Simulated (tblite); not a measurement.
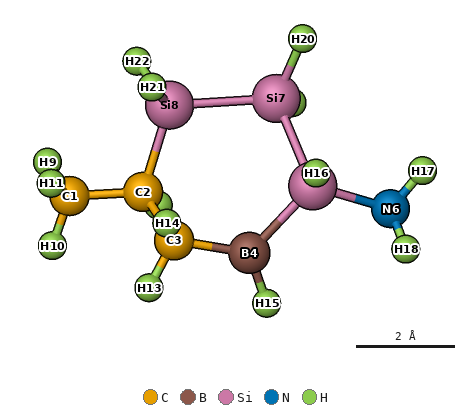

The input geometry (ball-and-stick view, seen at a tilt; atoms are numbered from 1 in the order of the input).

# Geometry relaxation, with input and output: C3H14BNSi3 (part 1 of 2)

The run: geometry relaxation of C3H14BNSi3, SMILES C[C@@H]1CB[Si@@H](N)[SiH2][SiH2]1. Method and program: GFN2-xTB geometry optimisation, gas phase (tblite 0.8.0).

It belongs to a series of runs on one base structure; here: ring closed by a new C-C bond.

**Input file**
```
{"job": {"kind": "relax", "xc": "GFN2-xTB", "basis": "xTB"}, "charge": 0, "multiplicity": 1}
C     -2.941800    -0.544300    -0.269200
C     -1.450800    -0.263100    -0.348900
C     -0.650400    -1.413700     0.347900
B      0.901900    -1.401200    -0.020100
Si     2.069500    -0.024400     0.688400
N      3.674700    -0.110900    -0.097400
Si     1.067400     1.891600     0.172300
Si    -1.086100     1.424000     0.445900
H     -3.510100     0.264900    -0.777600
H     -3.194500    -1.498700    -0.776200
H     -3.291100    -0.609400     0.786900
H     -1.164900    -0.215700    -1.411400
H     -1.064600    -2.385700     0.007800
H     -0.782100    -1.368100     1.445100
H      1.347200    -2.242200    -0.706400
H      2.187300    -0.150600     2.152800
H      4.257900     0.656300     0.327000
H      4.109200    -1.018200     0.206500
H      1.324000     2.223500    -1.226700
H      1.503400     2.975500     1.074900
H     -1.409600     1.369100     1.881100
H     -1.907000     2.460600    -0.205500
```

The first line tells a small driver script what to run in tblite; the rest is the geometry in Å.

Hardware: 1 CPU thread, shared host.

Command:
```bash
OMP_NUM_THREADS=1 python <driver script> task.json out
```

**Log**
```
step      E/eV     max force
  0    -621.52055    2.014
  1    -621.71311    1.030
  2    -621.78928    0.578
  3    -621.82918    0.648
  4    -621.89806    0.624
  5    -621.93133    0.401
  6    -621.95849    0.331
  7    -621.97861    0.425
  8    -621.99283    0.368
  9    -622.00195    0.221
 10    -622.00836    0.187
 11    -622.01346    0.156
 12    -622.01690    0.130
 13    -622.01874    0.094
 14    -622.01990    0.092
 15    -622.02089    0.083
 16    -622.02183    0.082
 17    -622.02266    0.062
 18    -622.02341    0.075
 19    -622.02426    0.075
 20    -622.02529    0.089
 21    -622.02626    0.086
 22    -622.02701    0.066
 23    -622.02771    0.060
 24    -622.02866    0.070
 25    -622.02997    0.094
 26    -622.03145    0.108
 27    -622.03281    0.098
 28    -622.03414    0.096
 29    -622.03581    0.110
 30    -622.03793    0.117
 31    -622.03999    0.110
 32    -622.04176    0.096
 33    -622.04363    0.107
 34    -622.04598    0.125
 35    -622.04859    0.129
 36    -622.05064    0.082
 37    -622.05182    0.064
 38    -622.05268    0.076
 39    -622.05366    0.079
 40    -622.05464    0.090
 41    -622.05534    0.059
 42    -622.05595    0.058
 43    -622.05646    0.053
 44    -622.05706    0.047
 45    -622.05769    0.055
 46    -622.05837    0.051
 47    -622.05895    0.046
 48    -622.05945    0.041
 49    -622.05985    0.041
 50    -622.06021    0.040
 51    -622.06055    0.044
 52    -622.06087    0.034
 53    -622.06117    0.039
 54    -622.06147    0.041
 55    -622.06182    0.046
 56    -622.06225    0.062
 57    -622.06275    0.064
 58    -622.06327    0.050
 59    -622.06376    0.047
 60    -622.06421    0.044
 61    -622.06461    0.044
 62    -622.06497    0.048
 63    -622.06533    0.054
 64    -622.06571    0.053
 65    -622.06608    0.046
 66    -622.06643    0.041
 67    -622.06683    0.050
 68    -622.06736    0.057
 69    -622.06806    0.054
 70    -622.06878    0.056
 71    -622.06936    0.046
 72    -622.06983    0.051
 73    -622.07034    0.053
 74    -622.07092    0.046
 75    -622.07143    0.042
 76    -622.07175    0.034
 77    -622.07202    0.034
 78    -622.07236    0.041
 79    -622.07291    0.044
 80    -622.07329    0.041
 81    -622.07361    0.037
 82    -622.07390    0.034
 83    -622.07429    0.043
 84    -622.07476    0.045
 85    -622.07520    0.039
 86    -622.07551    0.036
 87    -622.07576    0.034
 88    -622.07605    0.042
 89    -622.07642    0.046
 90    -622.07680    0.047
 91    -622.07707    0.038
 92    -622.07720    0.026
 93    -622.07728    0.021
 94    -622.07734    0.018
 95    -622.07749    0.026
 96    -622.07762    0.035
 97    -622.07783    0.033
 98    -622.07802    0.027
 99    -622.07818    0.027
100    -622.07831    0.025
101    -622.07846    0.031
102    -622.07857    0.022
103    -622.07864    0.018
104    -622.07868    0.013
105    -622.07873    0.014
106    -622.07877    0.014
107    -622.07882    0.016
108    -622.07885    0.014
109    -622.07887    0.012
110    -622.07890    0.013
111    -622.07893    0.015
112    -622.07896    0.015
113    -622.07898    0.012
114    -622.07900    0.011
115    -622.07903    0.016
116    -622.07907    0.020
117    -622.07911    0.015
118    -622.07913    0.010
119    -622.07915    0.009
```

**Trajectory as extended XYZ (Å, eV, eV/Å), 10 of the 120 frames kept, from step=0 to step=119**
```
22
Properties=species:S:1:pos:R:3:forces:R:3 step=0 energy=-621.52055
C    -2.9418   -0.5443   -0.2692   -0.7560  -0.1720  -0.0950
C    -1.4508   -0.2631   -0.3489    0.1230  -0.3500   0.4490
C    -0.6504   -1.4137    0.3479    0.2450  -0.3580  -0.4900
B     0.9019   -1.4012   -0.0201   -0.0180  -0.1550   0.1960
Si    2.0695   -0.0244    0.6884    1.0550  -1.3800  -0.2710
N     3.6747   -0.1109   -0.0974    0.4390  -0.0710   1.9640
Si    1.0674    1.8916    0.1723    0.7520   1.4300  -0.1860
Si   -1.0861    1.4240    0.4459   -1.0260   0.3140   0.2220
H    -3.5101    0.2649   -0.7776    0.2890  -0.5190   0.3710
H    -3.1945   -1.4987   -0.7762    0.0780   0.4680   0.3110
H    -3.2911   -0.6094    0.7869    0.2760   0.0580  -0.7640
H    -1.1649   -0.2157   -1.4114   -0.0260  -0.1570   0.1840
H    -1.0646   -2.3857    0.0078   -0.1700   0.4600   0.2540
H    -0.7821   -1.3681    1.4451   -0.1510   0.1110  -0.4450
H     1.3472   -2.2422   -0.7064   -0.2050  -0.0550  -0.1430
H     2.1873   -0.1506    2.1528    0.0920   0.0610   0.2570
H     4.2579    0.6563    0.3270   -0.4510  -1.1190  -0.8340
H     4.1092   -1.0182    0.2065   -0.2410   1.2370  -0.6460
H     1.3240    2.2235   -1.2267    0.1180   0.3090  -0.0630
H     1.5034    2.9755    1.0749   -0.0140   0.0910  -0.2930
H    -1.4096    1.3691    1.8811   -0.2150  -0.0390  -0.0930
H    -1.9070    2.4606   -0.2055   -0.1930  -0.1640   0.1140
22
Properties=species:S:1:pos:R:3:forces:R:3 step=13 energy=-622.01874
C    -2.9386   -0.5615   -0.2687   -0.0030  -0.0280  -0.0090
C    -1.4420   -0.2631   -0.3288    0.0190   0.0450   0.0040
C    -0.6481   -1.4241    0.3304   -0.0250   0.0190   0.0170
B     0.9029   -1.4639   -0.0101   -0.0420  -0.0050   0.0240
Si    2.1024   -0.1280    0.7527   -0.0320   0.0710   0.0110
N     3.6996   -0.1524    0.0717   -0.0190  -0.0180  -0.0430
Si    1.1386    1.9280    0.1755    0.0080  -0.0170   0.0080
Si   -1.1030    1.4600    0.4450    0.0410   0.0810   0.0230
H    -3.5043    0.2264   -0.7621   -0.0030   0.0040   0.0030
H    -3.1781   -1.5032   -0.7601    0.0060  -0.0620  -0.0430
H    -3.2805   -0.6284    0.7621    0.0300   0.0180   0.0310
H    -1.1628   -0.2227   -1.3893    0.0160  -0.0350  -0.0050
H    -1.1460   -2.3494    0.0179    0.0530  -0.0240   0.0100
H    -0.8056   -1.3496    1.4124   -0.0180   0.0370   0.0140
H     1.2624   -2.2779   -0.7795   -0.0070   0.0390  -0.0340
H     2.1753   -0.1332    2.2465   -0.0140  -0.0200  -0.0450
H     4.3170    0.6253    0.2408    0.0030  -0.0220   0.0130
H     4.2289   -1.0086    0.0902    0.0210  -0.0190  -0.0050
H     1.3971    2.3834   -1.2027    0.0250  -0.0170   0.0280
H     1.5525    3.0942    0.9715    0.0060  -0.0110   0.0100
H    -1.5269    1.3676    1.8510   -0.0230  -0.0120   0.0200
H    -2.0510    2.4004   -0.1691   -0.0390  -0.0270  -0.0320
22
Properties=species:S:1:pos:R:3:forces:R:3 step=26 energy=-622.03145
C    -2.9219   -0.5772   -0.2751   -0.0110  -0.0140  -0.0070
C    -1.4285   -0.2587   -0.3299   -0.0460  -0.0240  -0.0030
C    -0.6481   -1.4053    0.3659   -0.0080  -0.0140   0.0190
B     0.8891   -1.4344   -0.0139    0.0030  -0.0010  -0.0130
Si    2.0999   -0.1121    0.7495    0.0220  -0.0950  -0.0460
N     3.6920   -0.1689    0.0507   -0.0090   0.0070   0.0220
Si    1.1314    1.9441    0.1960    0.0890  -0.0030   0.0070
Si   -1.1130    1.4748    0.4334   -0.0300  -0.0050   0.0010
H    -3.5035    0.2023   -0.7654    0.0130  -0.0330   0.0000
H    -3.1451   -1.5274   -0.7625    0.0060   0.0250  -0.0180
H    -3.2535   -0.6474    0.7605    0.0050   0.0170  -0.0280
H    -1.1292   -0.2350   -1.3858   -0.0250  -0.0220   0.0030
H    -1.1394   -2.3404    0.0755    0.0080  -0.0250  -0.0110
H    -0.8228   -1.3008    1.4412    0.0650   0.0350   0.0470
H     1.2173   -2.2002   -0.8458   -0.0070   0.0500  -0.0010
H     2.1780   -0.1521    2.2360    0.0140   0.0140   0.0500
H     4.3269    0.5911    0.2409   -0.0010  -0.0480  -0.0110
H     4.2026   -1.0391    0.0668   -0.0320   0.0560  -0.0080
H     1.4431    2.3769   -1.1773   -0.0210   0.0280   0.0160
H     1.5688    3.0936    1.0061   -0.0370  -0.0110  -0.0110
H    -1.5574    1.3750    1.8334   -0.0010   0.0140   0.0250
H    -2.0973    2.3606   -0.2032    0.0020   0.0490  -0.0320
22
Properties=species:S:1:pos:R:3:forces:R:3 step=40 energy=-622.05464
C    -2.9155   -0.6247   -0.2967   -0.0110  -0.0010   0.0070
C    -1.4293   -0.2811   -0.3164    0.0090   0.0170   0.0130
C    -0.6286   -1.3688    0.4508   -0.0290  -0.0060   0.0130
B     0.8700   -1.3795   -0.0453   -0.0540   0.0450   0.0570
Si    2.1140   -0.1400    0.7763    0.0260  -0.0110   0.0360
N     3.6784   -0.2063    0.0294    0.0300   0.0260  -0.0180
Si    1.1344    1.9248    0.2400   -0.0600  -0.0140   0.0080
Si   -1.1317    1.4792    0.3920    0.0280   0.0420   0.0140
H    -3.4960    0.1416   -0.8064   -0.0020  -0.0010  -0.0300
H    -3.1053   -1.5785   -0.7886   -0.0190  -0.0180   0.0010
H    -3.2752   -0.6916    0.7279    0.0000  -0.0090   0.0210
H    -1.1029   -0.2963   -1.3644   -0.0140   0.0090  -0.0060
H    -1.1201   -2.3275    0.2560   -0.0060  -0.0270  -0.0130
H    -0.7443   -1.1783    1.5224    0.0010   0.0050   0.0020
H     1.1047   -1.9792   -1.0262    0.0050  -0.0340  -0.0300
H     2.2285   -0.1755    2.2649    0.0000  -0.0130  -0.0480
H     4.3534    0.5083    0.2423    0.0530   0.0590   0.0110
H     4.1496   -1.0934   -0.0285    0.0250  -0.0530  -0.0140
H     1.4771    2.4187   -1.1032    0.0050   0.0000  -0.0170
H     1.5163    3.0621    1.0912    0.0020  -0.0010   0.0300
H    -1.6089    1.4421    1.7869   -0.0230   0.0000  -0.0330
H    -2.0791    2.3633   -0.3073    0.0340  -0.0180  -0.0060
22
Properties=species:S:1:pos:R:3:forces:R:3 step=53 energy=-622.06117
C    -2.9279   -0.6351   -0.2956    0.0110   0.0010  -0.0030
C    -1.4417   -0.2843   -0.3079   -0.0010   0.0030   0.0120
C    -0.6333   -1.3574    0.4736   -0.0040  -0.0030  -0.0150
B     0.8605   -1.3622   -0.0420   -0.0080  -0.0160  -0.0310
Si    2.1432   -0.1487    0.7641   -0.0060  -0.0110  -0.0160
N     3.7130   -0.1985    0.0190    0.0040  -0.0080   0.0060
Si    1.1302    1.9111    0.2584    0.0120   0.0010   0.0050
Si   -1.1374    1.4806    0.3847   -0.0040  -0.0010  -0.0120
H    -3.5059    0.1190   -0.8273    0.0110   0.0050   0.0060
H    -3.1079   -1.5964   -0.7782   -0.0060  -0.0100   0.0250
H    -3.3007   -0.6897    0.7259    0.0170   0.0010  -0.0090
H    -1.1138   -0.3060   -1.3562   -0.0040  -0.0040   0.0240
H    -1.1169   -2.3231    0.2904    0.0050  -0.0040  -0.0070
H    -0.7460   -1.1585    1.5444    0.0070   0.0210  -0.0200
H     1.0648   -1.9427   -1.0454    0.0050   0.0010   0.0250
H     2.2605   -0.2020    2.2476    0.0230  -0.0040   0.0140
H     4.3972    0.5038    0.2514   -0.0360   0.0120   0.0070
H     4.1781   -1.0886   -0.0663   -0.0120   0.0030  -0.0100
H     1.4782    2.4274   -1.0771    0.0000   0.0030   0.0200
H     1.4975    3.0319    1.1389    0.0090  -0.0040   0.0060
H    -1.6656    1.4687    1.7598   -0.0120   0.0110  -0.0140
H    -2.0364    2.3701   -0.3651   -0.0130   0.0030  -0.0120
```

Cost: the GFN2-xTB geometry optimisation behind this (22 atoms in its input) took 2.2 s of wall time on one thread of Arm Neoverse N1, with a peak memory of 0.18 GiB. The machine was shared with other jobs.
